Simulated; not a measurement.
# λ, α²F and ρ(T) of AlPtW in the AlB2 type

How good a conductor is AlPtW in the AlB2 type when only phonons scatter, and how much computing does the answer need?

Calculated with an electronic-structure code; DFT PBE, scalar-relativistic, plane waves, PAW; PAW set soft_1.

The structure was built from a prototype and need not be the compound's stable phase.

### 1. The structure

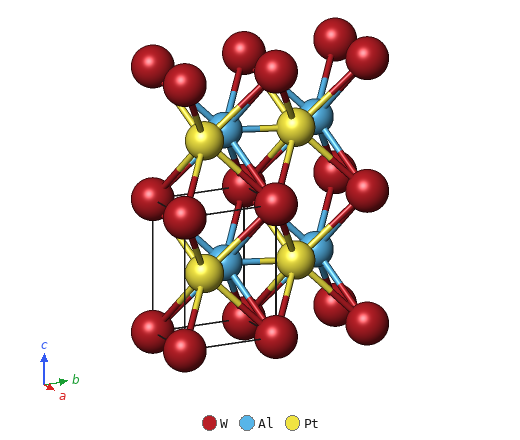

The starting structure, seen slightly off an axis (tungsten red, aluminium blue, platinum yellow). 1×2×2 cells are drawn. Some periodic images of atoms are drawn too.

Coordinates:

```cif
data_structure
_symmetry_space_group_name_H-M 'P 1'
_symmetry_Int_Tables_number 1
_cell_length_a 3.7367
_cell_length_b 3.7367
_cell_length_c 3.9235
_cell_angle_alpha 90.000
_cell_angle_beta 90.000
_cell_angle_gamma 120.000
_cell_volume 47.44
loop_
_atom_site_label
_atom_site_type_symbol
_atom_site_fract_x
_atom_site_fract_y
_atom_site_fract_z
_atom_site_occupancy
W1 W 0.00000 0.00000 0.00000 1
Al2 Al 0.33333 0.66667 0.50000 1
Pt3 Pt 0.66667 0.33333 0.50000 1
```

### 2. Rough relaxation

Large forces or a large pressure at the start call for a first relaxation with loose thresholds.

input.yaml

```yaml
crystal:
  lattice:
    - [3.73669, 0.0, 0.0]
    - [-1.86834, 3.23607, 0.0]
    - [0.0, 0.0, 3.92352]
  atoms:
    - { symbol: W, position: [0.0, 0.0, 0.0] }
    - { symbol: Al, position: [0.33333333, 0.66666667, 0.5] }
    - { symbol: Pt, position: [0.66666667, 0.33333333, 0.5] }
kpoints:
  mp_grid: { grid: [6, 6, 6] }
hamiltonian:
  xc: pbe
  pseudopotentials: { kind: paw, paw: { folder: soft_1 } }
scf:
  occupations: { method: gaussian, width: 0.1 }
output:
  forces: true
  stress: true
  eigenvalues: true
relax:
  adjacent_minimum: "off"
  f_tol: 0.05
  max_steps: 80
  cell: { stress_tol: 0.5 }
```

On the command line:

```console
$ dft run input.yaml --threads 4 --pin off --max-ram 12288MiB --backend cpu --events-out ev --progress --plain --runs-dir out
```

Numbers of over 12 decimals in the logs are rounded to 6 here.

The program printed:

```text
The last accepted step is kept in <dir> (removed where the run ends without a failure and the disk answers)
Engine: dft, x86_64-unknown-linux-gnu
Pseudopotentials: kind: paw
Pseudopotential: W, paw, valence charge 14, recommended cutoff 420 eV (normal), soft_1/W.paw
Pseudopotential: Al, paw, valence charge 3, recommended cutoff 420 eV (normal), soft_1/Al.paw
Pseudopotential: Pt, paw, valence charge 18, recommended cutoff 420 eV (normal), soft_1/Pt.paw
Functional definition: PBE
  parameter kappa = 0.804
  parameter beta = 0.066725
  exchange = pbe_x(kappa = kappa, mu = beta*pi^2/3)
  correlation = pbe_c(beta = beta)
Crystal: 3 atoms, lattice volume = 47.444 Å³
Basis set: ecut = 420 eV, 925 PW (Γ), exchange–correlation on 50×50×54 points (8 copies of the dense FFT grid, shifted against one another)
Bands: 22, of which v1, the nominal top of the filled ones, is band 18 counted from 1 (17 counted from 0)
Symmetry: 12 space group operations
Space group: P-6m2 (ITA 187), of the structure as read, at distance tolerance 3.6e-5 Å
k-points: 28 of 216 (time reversal used)
Non-local potential: W, projectors of the file, l = 0: 3, l = 1: 2, l = 2: 2, l = 3: 1
Non-local potential: Al, projectors of the file, l = 0: 2, l = 1: 2, l = 2: 1
Non-local potential: Pt, projectors of the file, l = 0: 3, l = 1: 2, l = 2: 2, l = 3: 1
PAW form: soft (Blöchl's): semilocal exchange-correlation on the pseudo side does not see the compensation charge
PAW one-centre angular grid: W, 590 points (default); XC on 64 Gauss nodes
PAW one-centre angular grid: Al, 110 points (default); XC on 64 Gauss nodes
PAW one-centre angular grid: Pt, 590 points (default); XC on 64 Gauss nodes
Initial density: superposition of atomic densities (chi_scale 0.1, normalization cell, long waves kept (reshape's long-wave potential 0.00 eV rms))
Initial wavefunctions: pseudopotential atomic-orbital guess
Functional: x = pbe(κ = 0.804, μ = 0.219515), c = pbe(β = 0.066725)
SCF iter   1: F=—  HF=-23447.450090 eV  |F-HF|=—  |Δ(HF+E_count)|=         —  Δρ=8.65e-2  dr2=4.27e0  ethr=3.10e-3  ⟨swp⟩=5.1  Hψ=2545  notcnv=0
preconditioner: auto → Kerker (q_TF=auto, 2.593 Å⁻¹)  [metal: Δε(μ)=0.052 eV  Ē_g=6.873 eV  σ=0.100 eV  W_gap=0.28  n_scr=20 (ndim 8)  ℏωp=23.5 eV  f_vac=0.000  D(μ)=2.19/eV (n_scr^D=20)]
SCF iter   2: F=—  HF=-23446.391111 eV  |F-HF|=—  |Δ(HF+E_count)|=    1.06e0  Δρ=3.74e-2  dr2=7.73e-1  ethr=3.10e-3  ⟨swp⟩=2.1  Hψ=1216  notcnv=0  defer=4
SCF iter   3: F=—  HF=-23446.215347 eV  |F-HF|=—  |Δ(HF+E_count)|=   1.76e-1  Δρ=8.43e-3  dr2=2.24e-2  ethr=2.21e-3  ⟨swp⟩=2.0  Hψ=977  notcnv=0  defer=4
SCF iter   4: F=—  HF=-23446.214103 eV  |F-HF|=—  |Δ(HF+E_count)|=   1.24e-3  Δρ=3.30e-3  dr2=5.59e-3  ethr=6.39e-5  ⟨swp⟩=1.5  Hψ=923  notcnv=0  defer=4
SCF iter   5: F=—  HF=-23446.213660 eV  |F-HF|=—  |Δ(HF+E_count)|=   4.43e-4  Δρ=6.05e-4  dr2=2.15e-4  ethr=1.60e-5  ⟨swp⟩=2.3  Hψ=916  notcnv=0  defer=4
SCF iter   6: F=—  HF=-23446.213628 eV  |F-HF|=—  |Δ(HF+E_count)|=   3.15e-5  Δρ=1.19e-4  dr2=9.22e-6  ethr=6.14e-7  ⟨swp⟩=2.0  Hψ=870  notcnv=0  defer=4
SCF iter   7: F=—  HF=-23446.213645 eV  |F-HF|=—  |Δ(HF+E_count)|=   1.66e-5  Δρ=4.06e-5  dr2=9.91e-7  ethr=2.64e-8  ⟨swp⟩=2.1  Hψ=859  notcnv=0  defer=4
SCF iter   8: F=-23446.213644 eV  HF=-23446.213644 eV  |F-HF|=4.93e-9  |Δ(HF+E_count)|=   1.19e-7  Δρ=6.19e-6  dr2=1.73e-8  ethr=2.86e-10  ⟨swp⟩=3.8  Hψ=2464  notcnv=0
SCF 1 converged in 8 iterations: F = -23446.213644 eV  dr2 = 1.73e-8
  greatest PAW one-centre occupation: 1.000 electrons in one spin orbital (limit 2), on the Pt atom at site 2 (counted from 0), in its partial waves of l = 0
relax step   1: F+E_penalty+E_count = -23446.21364443 eV  Δ(F+E_penalty+E_count) = +0.000e0 eV  max|allowed force component| = 1.284e-16 eV/Å  Δτ_max = 0.0000 Å  P = +20.624 GPa  Ω = 47.444 Å³  (8 SCF iters, dr2 threshold 1.00e-7 eV, accepted)
Crystal: 3 atoms, lattice volume = 50.154 Å³
Basis set: ecut = 420 eV, 997 PW (Γ), exchange–correlation on 50×50×54 points (8 copies of the dense FFT grid, shifted against one another)
Initial density: handed on by an earlier stage of this run
Initial wavefunctions: those handed on with the density
iter 1 solved again at ethr=8.22e-5 eV; its pass at ethr=3.10e-3 eV (dr2=2.88e-2 eV) is discarded
SCF iter   1: F=—  HF=-23447.063239 eV  |F-HF|=—  |Δ(HF+E_count)|=         —  Δρ=7.79e-3  dr2=2.93e-2  ethr=8.22e-5  ⟨swp⟩=1.3  Hψ=3470  notcnv=0
preconditioner: auto → Kerker (q_TF=auto, 2.570 Å⁻¹)  [metal: Δε(μ)=0.046 eV  Ē_g=6.126 eV  σ=0.100 eV  W_gap=0.25  n_scr=20 (ndim 8)  ℏωp=22.9 eV  f_vac=0.000  D(μ)=2.63/eV (n_scr^D=20)]
SCF iter   2: F=—  HF=-23447.057873 eV  |F-HF|=—  |Δ(HF+E_count)|=   5.37e-3  Δρ=4.67e-3  dr2=1.14e-2  ethr=8.22e-5  ⟨swp⟩=1.0  Hψ=617  notcnv=0
SCF iter   3: F=—  HF=-23447.055629 eV  |F-HF|=—  |Δ(HF+E_count)|=   2.24e-3  Δρ=6.17e-4  dr2=2.88e-4  ethr=3.25e-5  ⟨swp⟩=2.0  Hψ=865  notcnv=0
SCF iter   4: F=—  HF=-23447.055503 eV  |F-HF|=—  |Δ(HF+E_count)|=   1.25e-4  Δρ=1.53e-4  dr2=2.55e-5  ethr=8.24e-7  ⟨swp⟩=2.3  Hψ=842  notcnv=0
SCF iter   5: F=—  HF=-23447.055495 eV  |F-HF|=—  |Δ(HF+E_count)|=   8.40e-6  Δρ=4.98e-5  dr2=9.64e-7  ethr=7.29e-8  ⟨swp⟩=2.0  Hψ=881  notcnv=0
SCF iter   6: F=-23447.055495 eV  HF=-23447.055495 eV  |F-HF|=3.06e-8  |Δ(HF+E_count)|=   1.55e-7  Δρ=9.26e-6  dr2=5.66e-8  ethr=8.57e-10  ⟨swp⟩=5.1  Hψ=2459  notcnv=0
SCF 2 converged in 6 iterations: F = -23447.055495 eV  dr2 = 5.66e-8
relax step   2: F+E_penalty+E_count = -23447.05549460 eV  Δ(F+E_penalty+E_count) = -8.419e-1 eV  max|allowed force component| = 6.168e-17 eV/Å  Δτ_max = 0.0000 Å  P = +2.398 GPa  Ω = 50.154 Å³  energy of the carried Pulay correction = -1.094e-3 eV  (6 SCF iters, dr2 threshold 3.00e-7 eV, accepted)
Crystal: 3 atoms, lattice volume = 49.359 Å³
Basis set: ecut = 420 eV, 947 PW (Γ), exchange–correlation on 50×50×54 points (8 copies of the dense FFT grid, shifted against one another)
iter 1 solved again at ethr=1.14e-4 eV; its pass at ethr=3.10e-3 eV (dr2=4.00e-2 eV) is discarded
SCF iter   1: F=—  HF=-23447.456848 eV  |F-HF|=—  |Δ(HF+E_count)|=         —  Δρ=7.59e-3  dr2=3.96e-2  ethr=1.14e-4  ⟨swp⟩=1.0  Hψ=3453  notcnv=0
preconditioner: auto → Kerker (q_TF=auto, 2.576 Å⁻¹)  [metal: Δε(μ)=0.119 eV  Ē_g=6.155 eV  σ=0.100 eV  W_gap=0.46  n_scr=20 (ndim 8)  ℏωp=23.0 eV  f_vac=0.000  D(μ)=2.80/eV (n_scr^D=26)]
SCF iter   2: F=—  HF=-23447.452316 eV  |F-HF|=—  |Δ(HF+E_count)|=   4.53e-3  Δρ=3.93e-3  dr2=1.12e-2  ethr=1.13e-4  ⟨swp⟩=1.0  Hψ=616  notcnv=0
[...]
relax step   3: F+E_penalty+E_count = -23447.45042113 eV  Δ(F+E_penalty+E_count) = -3.949e-1 eV  max|allowed force component| = 8.018e-17 eV/Å  Δτ_max = 0.0000 Å  P = +1.436 GPa  Ω = 49.359 Å³  energy of the carried Pulay correction = -7.933e-4 eV  (6 SCF iters, dr2 threshold 3.00e-7 eV, accepted)
[... from here on, the SCF cycles and remarks between the steps are left out ...]
relax step   4: F+E_penalty+E_count = -23447.82116669 eV  Δ(F+E_penalty+E_count) = -3.707e-1 eV  max|allowed force component| = 5.397e-17 eV/Å  Δτ_max = 0.0000 Å  P = +0.642 GPa  Ω = 48.490 Å³  energy of the carried Pulay correction = -4.577e-4 eV  (6 SCF iters, dr2 threshold 3.00e-7 eV, accepted)
relax step   5: F+E_penalty+E_count = -23448.15651356 eV  Δ(F+E_penalty+E_count) = -3.353e-1 eV  max|allowed force component| = 2.159e-17 eV/Å  Δτ_max = 0.0000 Å  P = +1.656 GPa  Ω = 47.344 Å³  energy of the carried Pulay correction = -1.767e-6 eV  (6 SCF iters, dr2 threshold 3.00e-7 eV, accepted)
relax step   6: F+E_penalty+E_count = -23448.49347416 eV  Δ(F+E_penalty+E_count) = -3.370e-1 eV  max|allowed force component| = 2.467e-17 eV/Å  Δτ_max = 0.0000 Å  P = +2.433 GPa  Ω = 46.261 Å³  energy of the carried Pulay correction = +4.390e-4 eV  (6 SCF iters, dr2 threshold 3.00e-7 eV, accepted)
relax step   7: F+E_penalty+E_count = -23448.70374123 eV  Δ(F+E_penalty+E_count) = -2.103e-1 eV  max|allowed force component| = 1.079e-17 eV/Å  Δτ_max = 0.0000 Å  P = +3.379 GPa  Ω = 45.270 Å³  energy of the carried Pulay correction = +8.500e-4 eV  (6 SCF iters, dr2 threshold 3.00e-7 eV, accepted)
relax step   8: F+E_penalty+E_count = -23448.72553055 eV  Δ(F+E_penalty+E_count) = -2.179e-2 eV  max|allowed force component| = 6.476e-17 eV/Å  Δτ_max = 0.0000 Å  P = -2.276 GPa  Ω = 46.190 Å³  energy of the carried Pulay correction = +4.539e-4 eV  (6 SCF iters, dr2 threshold 3.00e-7 eV, accepted)
relax step   9: F+E_penalty+E_count = -23448.72920358 eV  Δ(F+E_penalty+E_count) = -3.673e-3 eV  max|allowed force component| = 2.467e-17 eV/Å  Δτ_max = 0.0000 Å  P = +0.142 GPa  Ω = 45.720 Å³  energy of the carried Pulay correction = +6.535e-4 eV  (6 SCF iters, dr2 threshold 3.00e-7 eV, accepted)
relax step  10: F+E_penalty+E_count = -23448.75604838 eV  Δ(F+E_penalty+E_count) = -2.684e-2 eV  max|allowed force component| = 2.313e-17 eV/Å  Δτ_max = 0.0000 Å  P = +1.102 GPa  Ω = 45.720 Å³  stress off target by 1.55e0 GPa  SCF on the basis re-selected at this cell (its energy is not comparable with the rows above)  (6 SCF iters)
relax step  11: F+E_penalty+E_count = -23448.75733023 eV  Δ(F+E_penalty+E_count) = -1.282e-3 eV  max|allowed force component| = 2.467e-17 eV/Å  Δτ_max = 0.0000 Å  P = +0.125 GPa  Ω = 45.911 Å³  energy of the carried Pulay correction = -7.556e-5 eV  (6 SCF iters, dr2 threshold 3.00e-7 eV, accepted)
iter 1 solved again at ethr=1.61e-8 eV; its pass at ethr=3.10e-3 eV (dr2=5.65e-6 eV) is discarded
SCF iter   1: F=—  HF=-23448.757405 eV  |F-HF|=—  |Δ(HF+E_count)|=         —  Δρ=1.05e-5  dr2=8.69e-9  ethr=1.61e-8  ⟨swp⟩=3.0  Hψ=4037  notcnv=0
preconditioner: auto → none  [metal: Δε(μ)=0.024 eV  Ē_g=6.678 eV  σ=0.100 eV  W_gap=0.14  n_scr=8 (ndim 8)  ℏωp=23.9 eV  f_vac=0.000  D(μ)=2.91/eV (n_scr^D=32)]
SCF iter   2: F=—  HF=-23448.757404 eV  |F-HF|=—  |Δ(HF+E_count)|=   4.33e-7  Δρ=5.13e-6  dr2=2.31e-9  ethr=2.48e-11  ⟨swp⟩=2.0  Hψ=1116  notcnv=0
iter 3 did not close the SCF: its close was put off for the readings that it lacked (scf_convergence_deferred on its scf_iter line)
SCF iter   3: F=-23448.757404 eV  HF=-23448.757404 eV  |F-HF|=4.95e-10  |Δ(HF+E_count)|=   2.14e-9  Δρ=1.96e-6  dr2=2.38e-10  ethr=6.60e-12  ⟨swp⟩=2.4  Hψ=829  notcnv=0
iter 4 did not close the SCF: its close was put off for the readings that it lacked (scf_convergence_deferred on its scf_iter line)
SCF iter   4: F=-23448.757404 eV  HF=-23448.757404 eV  |F-HF|=7.28e-12  |Δ(HF+E_count)|=  5.31e-10  Δρ=1.74e-7  dr2=8.40e-12  ethr=1.00e-12  ⟨swp⟩=2.1  Hψ=922  notcnv=0
iter 5 did not close the SCF: its close was put off for the readings that it lacked (scf_convergence_deferred on its scf_iter line)
SCF iter   5: F=-23448.757404 eV  HF=-23448.757404 eV  |F-HF|=0.00e0  |Δ(HF+E_count)|=  7.28e-12  Δρ=5.69e-8  dr2=9.68e-13  ethr=1.00e-12  ⟨swp⟩=1.0  Hψ=616  notcnv=0
iter 6 did not close the SCF: its close was put off for the readings that it lacked (scf_convergence_deferred on its scf_iter line)
SCF iter   6: F=-23448.757404 eV  HF=-23448.757404 eV  |F-HF|=0.00e0  |Δ(HF+E_count)|=  7.28e-12  Δρ=1.24e-8  dr2=5.98e-14  ethr=1.00e-12  ⟨swp⟩=1.0  Hψ=616  notcnv=0
SCF iter   7: F=-23448.757404 eV  HF=-23448.757404 eV  |F-HF|=0.00e0  |Δ(HF+E_count)|=  3.64e-12  Δρ=2.24e-9  dr2=7.83e-16  ethr=1.00e-12  ⟨swp⟩=1.0  Hψ=1344  notcnv=0
SCF 12 converged in 7 iterations: F = -23448.757404 eV  dr2 = 7.83e-16
relax step  12: F+E_penalty+E_count = -23448.75740448 eV  Δ(F+E_penalty+E_count) = -7.424e-5 eV  max|allowed force component| = 2.776e-17 eV/Å  Δτ_max = 0.0000 Å  P = +0.125 GPa  Ω = 45.911 Å³  stress off target by 1.72e-1 GPa  SCF on the basis re-selected at this cell (its energy is not comparable with the rows above)  (7 SCF iters)
basis re-selected at this cell: Δ(F+E_penalty+E_count) = -7.424e-5 eV, ΔP = +0.001 GPa vs the last step (what re-selecting the basis moved, of the pressure what is left beyond the Pulay correction that the steps carried, after the strain that the cell walked since its last selection, with what the two solves' SCF thresholds leave and, on support functions, any second-order correction that the steps lacked; it is no m [...]
SCF converged after 7 iterations
Free energy (F): -23448.757404 eV
Harris-Foulkes:  -23448.757404 eV  (|F-HF|=0.00e0)
Internal energy: -23448.742862 eV  (E = F + TS)
E sigma→0 (E₀):  -23448.750133 eV
Entropy (-TS):   -0.014542 eV (-4.847 meV/atom)
Fermi energy:    18.698754 eV
--- Per-component energies (eV) ---
  E_band       = -330.634247
  E_kinetic    = 1041.031866
  E_local      = -2851.306815  (includes V_loc(G=0)·N_el)
  E_nonlocal   = 187.777254
  E_hartree    = 1153.985532
  E_xc         = -538.425411
  E_vxc        = -532.923951  (∫ρ·V_xc dr)
  E_paw        = -18530.906676  (= ΣΔE_a)
  E_vpaw       = -483.184933  (= ΣTr[D̂ρ^β])
  E_aug_tail   = 0.001268  (compensation charges beyond the density's cutoff)
  E_ewald      = -3910.899880
  E_smearing   = -0.014542  (= −TS)
  E_closure    = 0.000000  (closes the sum)
  Σ components = -23448.757404   (vs F -23448.757404, Δ=0.00e0)
--- Forces (eV/Å), atoms counted from 1 ---
  atom   1  W     -0.00000000    -0.00000000    -0.00000000
  atom   2  Al     0.00000000    -0.00000000     0.00000000
  atom   3  Pt    -0.00000000     0.00000000     0.00000000
  max |Σ_I F_I| component: 2.78e-17 eV/Å
--- Stress (GPa, compression-positive) ---
        0.172384      -0.000000       0.000000
       -0.000000       0.172384       0.000000
        0.000000       0.000000       0.031694
  P = ⅓ Tr σ = 0.1255 GPa (1.255 kbar)
--- Band table (eV; the first three rows and the last of 28) ---
  k-point 0: bands = [... 14 lower, 15.8023, 15.8316, 15.8316, 20.4070, 20.6293, 20.6293, 22.2538, 22.2538]
  k-point 1: bands = [... 14 lower, 16.3813, 16.9577, 16.9577, 19.4795, 19.4795, 20.6264, 23.5578, 23.8143]
  k-point 2: bands = [... 14 lower, 17.7257, 17.7257, 18.2846, 18.9865, 18.9865, 21.4577, 22.4128, 24.0896]
  k-point 27: bands = [... 14 lower, 16.0989, 17.1003, 18.0836, 18.1026, 19.9940, 20.2007, 21.8011, 22.7233]
--- Relaxed structure (10 steps of the walk, 10 accepted, 2 SCFs on fresh bases) ---
  F+E_penalty+E_count = -23448.75740448 eV   max|allowed force component| = 2.776e-17 eV/Å   (the final SCF, on the basis selected at the relaxed cell)
  cell:  # Å, volume = 45.9110 Å³
    - [4.374787, -3.379707824369555e-6, 0.0]
    - [-2.187391, 3.788679, 0.0]
    - [0.0, 0.0, 2.769954]
  atoms:
    - { symbol: W, position: [0, 0, 0.0] }
    - { symbol: Al, position: [0.333333, 0.666667, 0.5] }
    - { symbol: Pt, position: [0.666667, 0.333333, 0.5] }
```

It took 6.7 s on 4 threads of AMD EPYC 9R14 (Zen 4), shared host; peak memory 0.53 GiB.

Step by step:

| step | energy less that of the first step (eV) | largest force component (eV/Å) | pressure (GPa) | volume (Å³) |
| --- | --- | --- | --- | --- |
| 1 | 0.0000 | 0.0000 | 20.62 | 47.44 |
| 2 | -0.8419 | 0.0000 | 2.40 | 50.15 |
| 3 | -1.2368 | 0.0000 | 1.44 | 49.36 |
| 4 | -1.6075 | 0.0000 | 0.64 | 48.49 |
| 5 | -1.9429 | 0.0000 | 1.66 | 47.34 |
| 6 | -2.2798 | 0.0000 | 2.43 | 46.26 |
| 7 | -2.4901 | 0.0000 | 3.38 | 45.27 |
| 8 | -2.5119 | 0.0000 | -2.28 | 46.19 |
| 9 | -2.5156 | 0.0000 | 0.14 | 45.72 |
| 10* | -2.5424 | 0.0000 | 1.10 | 45.72 |
| 11 | -2.5437 | 0.0000 | 0.12 | 45.91 |
| 12* | -2.5438 | 0.0000 | 0.13 | 45.91 |

Relaxation steps marked * repeat the geometry before them on a plane-wave basis chosen anew for their cell, so energy and pressure can jump there.

The run keeps the 12 symmetry operations that it works with, so distortions that break them were not tested.

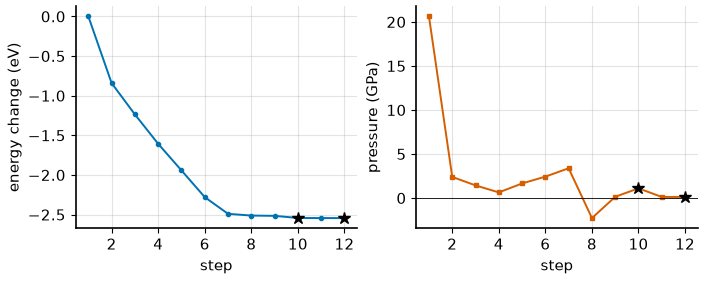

Energy and pressure along the relaxation. Stars mark steps on a basis chosen anew.

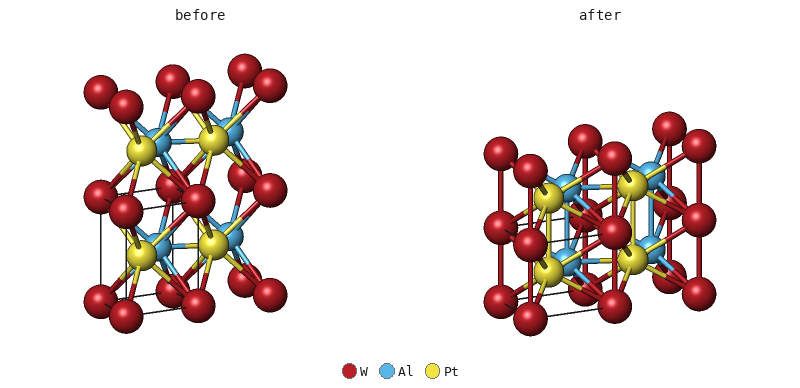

Before and after, at one scale.

| cell as run | before | after | change |
| --- | --- | --- | --- |
| a (Å) | 3.737 | 4.375 | +17.1 % |
| b (Å) | 3.737 | 4.375 | +17.1 % |
| c (Å) | 3.924 | 2.770 | -29.4 % |
| volume (Å³/atom) | 15.81 | 15.30 | -3.2 % |

The relaxed structure:

```cif
data_structure
_symmetry_space_group_name_H-M 'P 1'
_symmetry_Int_Tables_number 1
_cell_length_a 4.3748
_cell_length_b 4.3748
_cell_length_c 2.7700
_cell_angle_alpha 90.000
_cell_angle_beta 90.000
_cell_angle_gamma 120.000
_cell_volume 45.91
loop_
_atom_site_label
_atom_site_type_symbol
_atom_site_fract_x
_atom_site_fract_y
_atom_site_fract_z
_atom_site_occupancy
W1 W 0.00000 0.00000 0.00000 1
Al2 Al 0.33333 0.66667 0.50000 1
Pt3 Pt 0.66667 0.33333 0.50000 1
```

This step gave:

```
pressure          : 0.1255 GPa
volume per atom   : 15.30 Å³/atom
metallic on mesh  : yes
gap on the k-mesh : 0 eV
```

The largest force is now zero by symmetry and the largest stress component 0.17 GPa.

### 3. Relaxing cell and atoms

The structure is brought to rest under this functional.

input.yaml, the sections that differ from step 2:

```yaml
crystal:
  lattice:
    - [4.3747874029, -3.3797e-06, 0.0]
    - [-2.1873907745, 3.7886787169, 0.0]
    - [0.0, 0.0, 2.7699537615]
  atoms:
    - { symbol: W, position: [0.0, 0.0, 0.0] }
    - { symbol: Al, position: [0.3333333333, 0.6666666667, 0.5] }
    - { symbol: Pt, position: [0.6666666667, 0.3333333333, 0.5] }
kpoints:
  mp_grid: { grid: [9, 9, 10] }
relax:
  adjacent_minimum: "off"
  f_tol: 0.005
  max_steps: 80
  cell: { stress_tol: 0.05 }
# hamiltonian, scf, output: as in step 2
```

The program printed:

```text
[the first part of the log is left out]
  E_vxc        = -532.901522  (∫ρ·V_xc dr)
  E_paw        = -18530.890255  (= ΣΔE_a)
  E_vpaw       = -483.147308  (= ΣTr[D̂ρ^β])
  E_aug_tail   = 0.001268  (compensation charges beyond the density's cutoff)
  E_ewald      = -3909.709890
  E_smearing   = -0.012313  (= −TS)
  E_closure    = 0.000000  (closes the sum)
  Σ components = -23448.755403   (vs F -23448.755403, Δ=0.00e0)
[...]
--- Stress (GPa, compression-positive) ---
       -0.020001       0.000000      -0.000000
        0.000000      -0.020001      -0.000000
       -0.000000      -0.000000      -0.027128
  P = ⅓ Tr σ = -0.0224 GPa (-0.224 kbar)
--- Band table (eV; the first three rows and the last of 72) ---
[...]
--- Relaxed structure (3 steps of the walk, 3 accepted, 1 SCFs on fresh bases) ---
[...]
cell:  # Å, volume = 45.9338 Å³
    - [4.378221, -3.382378237965239e-6, 0]
    - [-2.189108, 3.791653, 0]
    - [0, 0, 2.766984]
  atoms:
    - { symbol: W, position: [0, 0, 0] }
    - { symbol: Al, position: [0.333333, 0.666667, 0.500000] }
    - { symbol: Pt, position: [0.666667, 0.333333, 0.500000] }
```

It took 4.5 s on 4 threads; peak memory 0.59 GiB.

The steps of the relaxation:

| step | energy less that of the first step (eV) | largest force component (eV/Å) | pressure (GPa) | volume (Å³) |
| --- | --- | --- | --- | --- |
| 1 | 0.0000 | 0.0000 | 0.10 | 45.91 |
| 2 | -0.0001 | 0.0000 | 0.00 | 45.93 |
| 3 | -0.0001 | 0.0000 | -0.02 | 45.93 |
| 4 | -0.0001 | 0.0000 | -0.02 | 45.93 |

The log counts 1 steps on a newly chosen plane-wave basis, not all of them marked here; energy and pressure can jump at such steps.

| conventional cell, symmetrised | before | after | change |
| --- | --- | --- | --- |
| a (Å) | 4.375 | 4.378 | +0.1 % |
| b (Å) | 4.375 | 4.378 | +0.1 % |
| c (Å) | 2.770 | 2.767 | -0.1 % |
| volume (Å³/atom) | 15.30 | 15.31 | +0.0 % |

The relaxed structure:

```cif
data_structure
_symmetry_space_group_name_H-M 'P 1'
_symmetry_Int_Tables_number 1
_cell_length_a 4.3782
_cell_length_b 4.3782
_cell_length_c 2.7670
_cell_angle_alpha 90.000
_cell_angle_beta 90.000
_cell_angle_gamma 120.000
_cell_volume 45.93
loop_
_atom_site_label
_atom_site_type_symbol
_atom_site_fract_x
_atom_site_fract_y
_atom_site_fract_z
_atom_site_occupancy
W1 W 0.00000 0.00000 0.00000 1
Al2 Al 0.33333 0.66667 0.50000 1
Pt3 Pt 0.66667 0.33333 0.50000 1
```

This step gave:

```
pressure        : -0.02238 GPa
volume per atom : 15.31 Å³/atom
```

The largest force is now zero by symmetry and the largest stress component 0.027 GPa.

(Continued in part 2 of 3.)

[Logs are printed without paths, hosts, clocks, repeated set-up lines and the standing remarks that a program may print on its own settings, such as how far it seeks lower states.]

[Hosts, paths, dates, database ids (printed as entryN), source tags and the programs' standing remarks are cut or masked in the printed files.]
